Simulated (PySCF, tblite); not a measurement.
**C₅H₁₁F₃PSi+: geometry, infrared bands and NMR shifts**

Aim: predict the infrared bands and NMR shifts of C₅H₁₁F₃PSi+ (`FC(F)(F)[C@@H]1[PH2+]CC[C@@H]1[SiH3]`).

Computed with tblite 0.8.0 and PySCF 2.14.0, with density-fitted response routines of our own, on a single molecule in the gas phase. Atoms are numbered from 0 throughout.

**1. The molecule as given**

21 atoms, charge 1, multiplicity 1; geometry from: force field or distance geometry start.

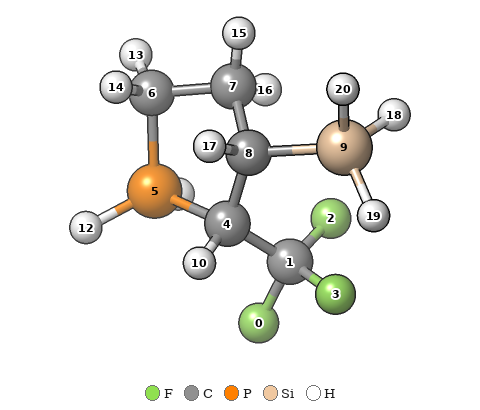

As it starts; fluorine green, carbon grey, phosphorus orange, silicon light orange, hydrogen white, atoms numbered.

**2. Geometry optimisation with GFN2-xTB**

Job settings and geometry (Å):

```
{"job": {"kind": "relax", "xc": "GFN2-xTB", "basis": "xTB"}, "charge": 1, "multiplicity": 1}
F     -2.242000    -2.080300    -0.313300
C     -0.902400    -1.714400    -0.365400
F     -0.478400    -1.501100    -1.629900
F     -0.244800    -2.810900     0.199500
C     -0.727300    -0.578600     0.602300
P     -1.767800     0.861700     0.127000
C     -0.433700     2.127600     0.117600
C      0.697600     1.211400    -0.309100
C      0.637800     0.028500     0.629000
Si     2.037400    -1.104400     0.287600
H     -1.060800    -0.872300     1.610600
H     -2.293800     0.725400    -1.158200
H     -2.726300     1.138000     1.126000
H     -0.636000     2.927800    -0.601400
H     -0.232200     2.495000     1.151000
H      1.621800     1.782900    -0.186400
H      0.461200     0.925200    -1.358700
H      0.785000     0.449500     1.651800
H      2.324300    -1.106300    -1.169200
H      1.930600    -2.431900     0.858900
H      3.240900    -0.455700     0.884400
```

Launch:

```sh
> OMP_NUM_THREADS=1 python probes_run.py task.json out
```

The driver reads the jobs from task.json and runs them one after another.

**Question.** This job is followed by: GFN2-xTB harmonic vibrations, gas phase; GIAO PBE0/pcSseg-1 NMR shielding, non-relativistic, gas phase. Predict these results of the whole session: strongest single infrared mode (GFN2-xTB); zero-point energy (GFN2-xTB); 13C shifts against TMS (PBE0/pcSseg-1); 1H shifts against TMS (PBE0/pcSseg-1); 19F shifts against CFCl3 (PBE0/pcSseg-1); 31P shifts against H3PO4 (PBE0/pcSseg-1); 29Si shifts against TMS (PBE0/pcSseg-1).

The runs gave:

```
                                 quantity                                                     value
strongest single infrared mode (GFN2-xTB)                                      789 cm⁻¹, 294 km/mol
             zero-point energy (GFN2-xTB)                                             91.7 kcal/mol
   13C shifts against TMS (PBE0/pcSseg-1)                         133.0, 53.1, 36.9, 30.5, 23.9 ppm
    1H shifts against TMS (PBE0/pcSseg-1)  6.14, 5.91, 4.39, 4.10, 3.17, 2.96, 2.66, 2.43, 1.45 ppm
 19F shifts against CFCl3 (PBE0/pcSseg-1)                                                 -70.8 ppm
 31P shifts against H3PO4 (PBE0/pcSseg-1)                                                 -33.5 ppm
  29Si shifts against TMS (PBE0/pcSseg-1)                                                 -66.4 ppm
```

What this shows: The optimisation took 110 steps and gained 0.923 eV; among the bonded pairs, C8–Si9 changed most, from 1.833 to 1.953 Å. All 57 modes are real, so the xTB geometry is a minimum. The strongest single mode, at 789 cm⁻¹, moves mainly H18 and H20. GFN2-xTB is a fitted tight-binding method: band positions and strengths are rough. Its intensities can rank the bands wrongly. At PBE0/pcSseg-1: The largest span, 211 ppm, is at P5, where the paramagnetic term is -617 ppm.

Wall times with 21 atoms in the input: PBE0/pcSseg-1 NMR shielding in PySCF, 60 s, on one thread of Arm Neoverse V1. Time covers all that its run computed. The hosts were shared, so times are rough.
